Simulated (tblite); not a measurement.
# Saddle-point search of C₆H₈BCl

The run: saddle-point search of C₆H₈BCl. Method and program: GFN2-xTB saddle search (eigenvector following) and harmonic vibrations, gas phase (tblite 0.8.0).

The run did not end well.

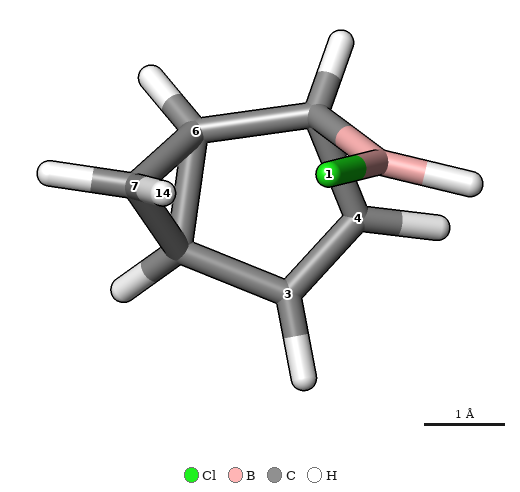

Figure 1. The structure as given in the input (stick view, seen at a tilt; atoms are numbered from 1 in the order of the input). Bond lengths as drawn: B–C 1.65 Å, B–Cl 1.73 Å, B–H 1.18 Å, C–C 1.35 to 1.53 Å and C–H 1.07 to 1.09 Å.

The input:
```
{"job": {"xc": "GFN2-xTB", "basis": "xTB", "kind": "saddle"}, "charge": 0, "multiplicity": 1}
Cl     1.680632     1.599158     1.354818
B      1.658871     0.020754     0.647157
C     -0.646040    -0.884332     0.868941
C      0.408669    -1.426129     0.221118
C      0.903706    -0.410082    -0.758830
C     -0.365717     0.353724    -1.126511
C     -0.924390     1.472923    -0.291027
C     -1.359615     0.070529    -0.016420
H      2.363126    -0.718095     1.244703
H     -1.078851    -1.272601     1.772598
H      0.951958    -2.332627     0.458543
H      1.457327    -0.761002    -1.624901
H     -0.650763     0.343807    -2.168659
H     -0.340615     2.041036     0.405477
H     -1.658473     2.085447    -0.801134
H     -2.399825    -0.182510    -0.185873
```

The first line tells a small driver script what to run in tblite; the rest is the geometry in Å.

Run on 1 CPU thread, shared host.

Run as:
```bash
OMP_NUM_THREADS=1 python <driver script> task.json out
```

The program's output:
```
step      E/eV     max force
  0    -616.38591   0.6973
  1    -616.46972   0.4414
  2    -616.52491   0.4354
  3    -616.55744   0.4191
  4    -616.56441   0.3966
  5    -616.57086   0.3609
  6    -616.56154   0.3028
  7    -616.53476   0.2569
  8    -616.47300   0.3043
  9    -616.44438   0.3174
 10    -616.38127   0.2947
 11    -616.34299   0.3172
 12    -616.27471   0.3448
 13    -616.20521   0.3617
 14    -616.13696   0.3682
 15    -616.06663   0.3636
 16    -615.99758   0.3948
 17    -615.92199   0.4044
 18    -615.85133   0.4055
 19    -615.81954   0.4122
 20    -615.74690   0.4716
 21    -615.82043   0.4093
 22    -615.86459   0.4533
 23    -615.93576   0.5085
 24    -615.99931   0.4122
 25    -616.05427   0.4205
 26    -616.13137   0.3840
 27    -616.20068   0.3981
 28    -616.26758   0.4115
 29    -616.32902   0.4318
 30    -616.38667   0.4512
 31    -616.44515   0.3865
 32    -616.47890   0.3815
 33    -616.48262   0.3981
 34    -616.46255   0.4195
 35    -616.43320   0.4051
 36    -616.39920   0.3769
 37    -616.35838   0.3840
 38    -616.31192   0.3904
 39    -616.27571   0.3991
 40    -616.23942   0.4053
 41    -616.15117   0.4528
 42    -616.05780   0.4757
 43    -615.96504   0.5065
 44    -615.91343   0.5159
 45    -615.86211   0.5410
 46    -615.80208   0.5567
 47    -615.73857   0.5803
 48    -615.69318   0.5971
 49    -615.69688   0.5858
 50    -615.66601   0.5960
 51    -615.74266   0.5975
 52    -615.85121   0.5914
 53    -615.96933   0.5490
 54    -616.03251   0.5002
 55    -616.05714   0.4747
 56    -616.05345   0.4980
 57    -616.02464   0.5176
 58    -615.97439   0.5362
 59    -615.91367   0.5601
 60    -615.84919   0.5703
 61    -615.81176   0.5734
 62    -615.75956   0.5863
 63    -615.71640   0.6003
 64    -615.70591   0.6062
 65    -615.65331   0.6298
 66    -615.61268   0.6401
 67    -615.58103   0.6525
 68    -615.56627   0.6618
 69    -615.52109   0.6741
 70    -615.47858   0.6881
lowest wavenumbers (cm-1): 77.1 176.7 221.9 264.4 376.1 437.6
```

Trajectory as extended XYZ (Å, eV, eV/Å), 12 frames, from step=0 to step=70:
```
16
Properties=species:S:1:pos:R:3:forces:R:3 step=0 energy=-616.38591
Cl    1.6806    1.5992    1.3548   -0.0200  -0.0570   0.0430
B     1.6589    0.0208    0.6472    0.1890  -0.0160  -0.6130
C    -0.6460   -0.8843    0.8689   -0.4540  -0.5140  -0.1260
C     0.4087   -1.4261    0.2211    0.0600  -0.0350   0.4460
C     0.9037   -0.4101   -0.7588    0.2550   0.1900   0.4350
C    -0.3657    0.3537   -1.1265   -0.0640   0.3080   0.0370
C    -0.9244    1.4729   -0.2910    0.0810   0.1920  -0.1000
C    -1.3596    0.0705   -0.0164    0.0000  -0.0820  -0.0410
H     2.3631   -0.7181    1.2447    0.2060   0.1170  -0.3750
H    -1.0789   -1.2726    1.7726   -0.2120  -0.1120   0.0070
H     0.9520   -2.3326    0.4585   -0.1600   0.2190   0.1510
H     1.4573   -0.7610   -1.6249    0.0400  -0.0220   0.1150
H    -0.6508    0.3438   -2.1687    0.0520  -0.0880  -0.0420
H    -0.3406    2.0410    0.4055    0.0660  -0.0890   0.0400
H    -1.6585    2.0854   -0.8011   -0.0230  -0.0240   0.0300
H    -2.3998   -0.1825   -0.1859   -0.0150   0.0150  -0.0070
16
Properties=species:S:1:pos:R:3:forces:R:3 step=6 energy=-616.56154
Cl    1.3251    1.3295    1.7485    0.1530  -0.0840  -0.0900
B     1.6519    0.0241    0.6236    0.1900   0.0840  -0.0440
C    -0.6735   -0.9142    0.8680   -0.1290  -0.0320  -0.0320
C     0.4462   -1.3867    0.2767   -0.0250   0.0460   0.1080
C     0.8931   -0.3621   -0.7401   -0.0020  -0.0090   0.0560
C    -0.4069    0.3200   -1.1561   -0.0050   0.0200   0.0270
C    -0.8632    1.5057   -0.3849   -0.0050  -0.0240   0.0580
C    -1.3270    0.1208    0.0386   -0.0850  -0.0390  -0.0710
H     2.5890   -0.6074    0.9570    0.1640   0.1330  -0.2170
H    -1.1332   -1.3355    1.7455   -0.1880  -0.0570  -0.0760
H     0.9566   -2.3126    0.4793    0.0050   0.0940   0.2020
H     1.4965   -0.7080   -1.5743   -0.0680  -0.1030   0.0490
H    -0.7400    0.1579   -2.1738    0.0760   0.0800   0.0110
H    -0.1589    2.1082    0.1593   -0.0830  -0.1140   0.1270
H    -1.6573    2.0858   -0.8397    0.0340   0.0240   0.0360
H    -2.3985   -0.0255   -0.0276   -0.0320  -0.0200  -0.1420
16
Properties=species:S:1:pos:R:3:forces:R:3 step=12 energy=-616.27471
Cl    1.1834    1.3347    1.7907    0.1870  -0.0580  -0.0440
B     1.5308   -0.0052    0.6790    0.1860   0.0550  -0.0830
C    -0.5967   -0.9052    0.8773   -0.0910  -0.0240  -0.0190
C     0.4628   -1.4240    0.2024   -0.0510   0.0740   0.1280
C     0.8899   -0.3561   -0.7703    0.0080  -0.0230   0.0580
C    -0.4270    0.3002   -1.1740    0.0220   0.0190   0.0250
C    -0.8275    1.5142   -0.4240   -0.0410  -0.0190   0.0590
C    -1.2738    0.1451    0.0771   -0.0930  -0.0370  -0.0600
H     2.4472   -0.6240    1.0840    0.2230   0.1030  -0.2420
H    -1.0082   -1.3050    1.7886   -0.2110  -0.0640  -0.0940
H     0.9589   -2.3678    0.3506    0.0080   0.0980   0.2190
H     1.5374   -0.6260   -1.5982   -0.0700  -0.1270   0.0500
H    -0.8076    0.0865   -2.1649    0.0900   0.0900  -0.0160
H    -0.0737    2.1261    0.0344   -0.0880  -0.0540   0.1730
H    -1.6474    2.0888   -0.8363    0.0080   0.0100   0.0120
H    -2.3485    0.0178    0.0837   -0.0840  -0.0430  -0.1650
16
Properties=species:S:1:pos:R:3:forces:R:3 step=19 energy=-615.81954
Cl    1.1672    1.4563    1.7447    0.1490  -0.2120  -0.0840
B     1.3055   -0.1088    0.7841    0.2320   0.1650   0.0050
C    -0.4169   -0.8214    0.9203   -0.1880  -0.0480  -0.0330
C     0.4632   -1.4784    0.0683    0.0320   0.1370   0.1030
C     0.8906   -0.3715   -0.8158   -0.0320  -0.0710   0.0310
C    -0.4268    0.3020   -1.1849    0.0290   0.0310   0.0370
C    -0.8239    1.5276   -0.4463   -0.0320  -0.0160   0.0380
C    -1.2095    0.1701    0.1063   -0.1170  -0.0690  -0.0330
H     2.1555   -0.7401    1.3114    0.2990   0.1430  -0.2450
H    -0.7800   -1.2245    1.8502   -0.2680  -0.0730  -0.0610
H     0.9365   -2.4418    0.1665    0.0120   0.0850   0.2190
H     1.5915   -0.5423   -1.6235   -0.0580  -0.1110   0.0300
H    -0.8444    0.0652   -2.1555    0.0780   0.0610  -0.0250
H    -0.0690    2.1691   -0.0340   -0.0590  -0.0410   0.1480
H    -1.6685    2.0714   -0.8509    0.0050   0.0060   0.0120
H    -2.2711   -0.0329    0.1590   -0.0800   0.0140  -0.1420
16
Properties=species:S:1:pos:R:3:forces:R:3 step=25 energy=-616.05427
Cl    1.0142    1.3105    1.8841    0.3180  -0.1920  -0.1970
B     1.4606    0.0102    0.7065    0.1400   0.0400  -0.0830
C    -0.5705   -0.9314    0.8711   -0.0090   0.0660  -0.1220
C     0.4857   -1.4361    0.1737   -0.1130   0.1850   0.1030
C     0.8746   -0.3415   -0.7838    0.0490  -0.0960   0.2210
C    -0.4665    0.2654   -1.1873    0.0570   0.0560   0.0380
C    -0.7721    1.5122   -0.4604   -0.0660  -0.0350   0.0650
C    -1.2379    0.1642    0.1151   -0.1520  -0.0910  -0.0530
H     2.4143   -0.5561    1.1090    0.1320   0.1520  -0.2470
H    -1.0043   -1.3863    1.7450   -0.1570   0.0400  -0.0130
H     1.0012   -2.3703    0.2968   -0.0140   0.0070   0.2240
H     1.5504   -0.5649   -1.6015   -0.0480  -0.1430   0.0420
H    -0.8958   -0.0094   -2.1429    0.1400   0.1510  -0.0430
H     0.0622    2.0993   -0.1210   -0.1660  -0.0190   0.2960
H    -1.5997    2.1167   -0.8049   -0.0530  -0.0050  -0.0150
H    -2.3164    0.1173    0.2006   -0.0570  -0.1160  -0.2160
16
Properties=species:S:1:pos:R:3:forces:R:3 step=31 energy=-616.44515
Cl    1.0681    1.0918    1.9493    0.3480   0.0740  -0.1510
B     1.6360    0.1215    0.5927    0.2080   0.0080  -0.0590
C    -0.7235   -0.9742    0.8425   -0.0620   0.0100   0.0350
C     0.4457   -1.3930    0.3141   -0.0800   0.0110   0.0520
C     0.8577   -0.3689   -0.7235    0.0480  -0.0210   0.0580
C    -0.4582    0.2599   -1.1739    0.0560   0.0550   0.0340
C    -0.7672    1.4851   -0.4122   -0.1070   0.0010   0.0850
C    -1.3221    0.1336    0.0696   -0.0880  -0.0320  -0.0820
H     2.7476   -0.2244    0.7387    0.0580  -0.1160  -0.0930
H    -1.2561   -1.4660    1.6404   -0.0600   0.0540  -0.0420
H     0.9919   -2.2912    0.5452   -0.0330   0.0830   0.1420
H     1.4884   -0.7179   -1.5361   -0.0540  -0.1020   0.0290
H    -0.8336    0.0475   -2.1671    0.1510   0.1530  -0.0230
H     0.0639    2.0103    0.0225   -0.2270   0.0240   0.2550
H    -1.5350    2.1515   -0.7797   -0.0820  -0.0440  -0.0180
H    -2.4036    0.1343    0.0773   -0.0760  -0.1590  -0.2230
16
Properties=species:S:1:pos:R:3:forces:R:3 step=38 energy=-616.31192
Cl    1.0201    0.8035    2.0329    0.3520   0.0010  -0.1490
B     1.7028    0.2938    0.5417    0.2790  -0.0160  -0.0580
C    -0.7917   -1.0213    0.8586   -0.0840   0.0210  -0.0130
C     0.3028   -1.5304    0.2905   -0.0390   0.0830   0.0940
C     0.8590   -0.4582   -0.6282    0.0430  -0.0180   0.0460
C    -0.4231    0.2282   -1.1298    0.0560   0.0650   0.0310
C    -0.6996    1.4850   -0.3996   -0.1000  -0.0230   0.0970
C    -1.3038    0.1613    0.0993   -0.1030  -0.0630  -0.1040
H     2.8741    0.3952    0.5021   -0.0240  -0.0640  -0.1880
H    -1.3687   -1.4826    1.6405   -0.1070   0.0260  -0.0320
H     0.8104   -2.4585    0.4906    0.0050   0.1440   0.2340
H     1.4958   -0.8019   -1.4432   -0.0750  -0.1270   0.0230
H    -0.7796    0.0011   -2.1262    0.1620   0.1790  -0.0380
H     0.1429    2.0333   -0.0110   -0.2100  -0.0450   0.3260
H    -1.4567    2.1440   -0.8051   -0.0500  -0.0030   0.0090
H    -2.3846    0.2075    0.0869   -0.1060  -0.1590  -0.2780
16
Properties=species:S:1:pos:R:3:forces:R:3 step=44 energy=-615.91343
Cl    0.9236    0.6259    2.1224    0.3830  -0.0750  -0.1120
B     1.5901    0.3952    0.5616    0.2950  -0.0090  -0.1160
C    -0.7843   -1.0600    0.8630   -0.1190   0.0480  -0.0060
C     0.2621   -1.6082    0.2471   -0.0270   0.0670   0.1050
C     0.8496   -0.5084   -0.6070    0.0440  -0.0210   0.0330
C    -0.4337    0.1751   -1.1304    0.0870   0.0890   0.0430
C    -0.5839    1.4695   -0.4327   -0.1180  -0.0180   0.1300
C    -1.2388    0.1852    0.1451   -0.1440  -0.0620  -0.1130
H     2.6704    0.8409    0.4578    0.0360  -0.0290  -0.2990
H    -1.3741   -1.5125    1.6391   -0.1360   0.0560  -0.0170
H     0.7243   -2.5710    0.3758    0.0070   0.1260   0.2960
H     1.5327   -0.8006   -1.4044   -0.0770  -0.1730   0.0160
H    -0.8429   -0.1024   -2.0934    0.2210   0.2270  -0.0640
H     0.3443    1.9674   -0.1746   -0.2660  -0.0050   0.4420
H    -1.3305    2.1716   -0.7839   -0.0540  -0.0170   0.0120
H    -2.3089    0.3322    0.2146   -0.1300  -0.2010  -0.3500
16
Properties=species:S:1:pos:R:3:forces:R:3 step=50 energy=-615.66601
Cl    0.9301    0.5454    2.1696    0.3520  -0.1160  -0.0780
B     1.5014    0.4792    0.5546    0.2520  -0.1340  -0.1230
C    -0.7871   -1.0897    0.8627   -0.1160   0.0610   0.0080
C     0.2454   -1.6521    0.2372   -0.0250   0.0410   0.0990
C     0.8513   -0.5453   -0.5883    0.0300  -0.0250   0.0200
C    -0.4278    0.1425   -1.1264    0.0830   0.0960   0.0230
C    -0.4991    1.4460   -0.4360   -0.1540   0.0140   0.1450
C    -1.1967    0.1896    0.1691   -0.1660  -0.0520  -0.1210
H     2.4365    1.1563    0.3837    0.2690  -0.0610  -0.3260
H    -1.4097   -1.5475    1.6099   -0.0940   0.0980   0.0050
H     0.6517   -2.6470    0.3089    0.0520   0.1970   0.3470
H     1.5632   -0.8270   -1.3632   -0.0890  -0.1630  -0.0230
H    -0.8662   -0.1494   -2.0721    0.2420   0.2620  -0.0870
H     0.4710    1.8975   -0.2396   -0.3090   0.0520   0.5070
H    -1.2133    2.1957   -0.7535   -0.1360  -0.0260   0.0030
H    -2.2506    0.4057    0.2835   -0.1900  -0.2460  -0.3990
16
Properties=species:S:1:pos:R:3:forces:R:3 step=57 energy=-616.02464
Cl    1.4183    0.0722    2.2412    0.2150   0.1680  -0.2310
B     1.6443    0.3764    0.5788    0.1080   0.0070  -0.0950
C    -0.8228   -1.0079    0.8795   -0.1160   0.0120  -0.0230
C     0.1986   -1.6113    0.2752   -0.0080   0.0430   0.1180
C     0.8779   -0.5386   -0.5491    0.0010  -0.0320   0.0240
C    -0.3638    0.1883   -1.1135    0.0440   0.0630   0.0140
C    -0.5976    1.4982   -0.4683   -0.0790  -0.0270   0.1500
C    -1.2351    0.2252    0.1249   -0.1580  -0.0770  -0.1350
H     2.3467    1.2894    0.3552    0.1290  -0.1280  -0.2890
H    -1.4442   -1.4165    1.6555   -0.1200   0.0030  -0.0440
H     0.5818   -2.6084    0.4016    0.1050   0.1430   0.3320
H     1.5576   -0.8673   -1.3367   -0.0870  -0.1620  -0.0140
H    -0.7439   -0.1234   -2.0775    0.1840   0.2610  -0.1010
H     0.2557    2.0794   -0.1523   -0.1550  -0.1420   0.4730
H    -1.3605    2.1174   -0.9342    0.0770   0.0420   0.1490
H    -2.3131    0.3268    0.1199   -0.1400  -0.1750  -0.3280
16
Properties=species:S:1:pos:R:3:forces:R:3 step=63 energy=-615.71640
Cl    1.0956    0.3108    2.2289    0.3180   0.1220  -0.2360
B     1.5712    0.4141    0.5916    0.1920   0.0190  -0.1010
C    -0.7799   -1.0524    0.8749   -0.1190   0.0290  -0.0200
C     0.2262   -1.6429    0.2304   -0.0150   0.0780   0.1350
C     0.8716   -0.5348   -0.5704    0.0000  -0.0260   0.0110
C    -0.3984    0.1640   -1.1128    0.0530   0.0710   0.0140
C    -0.5480    1.4849   -0.4746   -0.1000  -0.0180   0.1750
C    -1.1878    0.2234    0.1758   -0.1940  -0.0940  -0.1620
H     2.4248    1.1990    0.4088    0.1130  -0.1560  -0.3020
H    -1.4000   -1.4853    1.6380   -0.1210   0.0300  -0.0160
H     0.6009   -2.6488    0.2915    0.1040   0.1380   0.3600
H     1.5736   -0.8158   -1.3558   -0.0970  -0.1760  -0.0170
H    -0.8281   -0.1737   -2.0470    0.2110   0.2800  -0.1250
H     0.3598    2.0389   -0.2679   -0.2040  -0.1090   0.5540
H    -1.3269    2.1290   -0.8727    0.0320   0.0450   0.1160
H    -2.2545    0.3897    0.2612   -0.1710  -0.2340  -0.3870
16
Properties=species:S:1:pos:R:3:forces:R:3 step=70 energy=-615.47858
Cl    0.9772    0.4538    2.2245    0.2190   0.1350  -0.1240
B     1.6112    0.3566    0.6463    0.2810   0.1090  -0.2540
C    -0.7506   -1.0411    0.8715   -0.1330   0.0380  -0.0050
C     0.2651   -1.6039    0.2152   -0.0160   0.0510   0.1250
C     0.8648   -0.4668   -0.5839    0.0250  -0.0540  -0.0070
C    -0.4426    0.1713   -1.1172    0.0940   0.0670   0.0050
C    -0.6120    1.5064   -0.5269   -0.0810  -0.0440   0.2160
C    -1.1944    0.2363    0.1904   -0.1690  -0.0930  -0.1440
H     2.6927    0.8204    0.5926   -0.0400  -0.0810  -0.4260
H    -1.3587   -1.5019    1.6277   -0.1300   0.0490   0.0080
H     0.6713   -2.5980    0.2490    0.0710   0.1020   0.4000
H     1.5679   -0.7003   -1.3836   -0.0870  -0.2590  -0.0070
H    -0.8872   -0.2267   -2.0219    0.2600   0.3130  -0.1490
H     0.2870    2.0980   -0.3937   -0.1650  -0.1210   0.6570
H    -1.4349    2.1024   -0.9146    0.0830   0.0400   0.1380
H    -2.2566    0.3934    0.3244   -0.2120  -0.2520  -0.4340
```

What the run reported:

- outcome: not converged
- total energy: −615.4786 eV
- point group: C1
- wall time: 11 s
- peak memory: 0.2 GiB

The run did not converge. At least one of its steps failed, so the values that rest on that step are not results.

Hardware: one thread of Arm Neoverse V1. The machine was shared with other jobs.
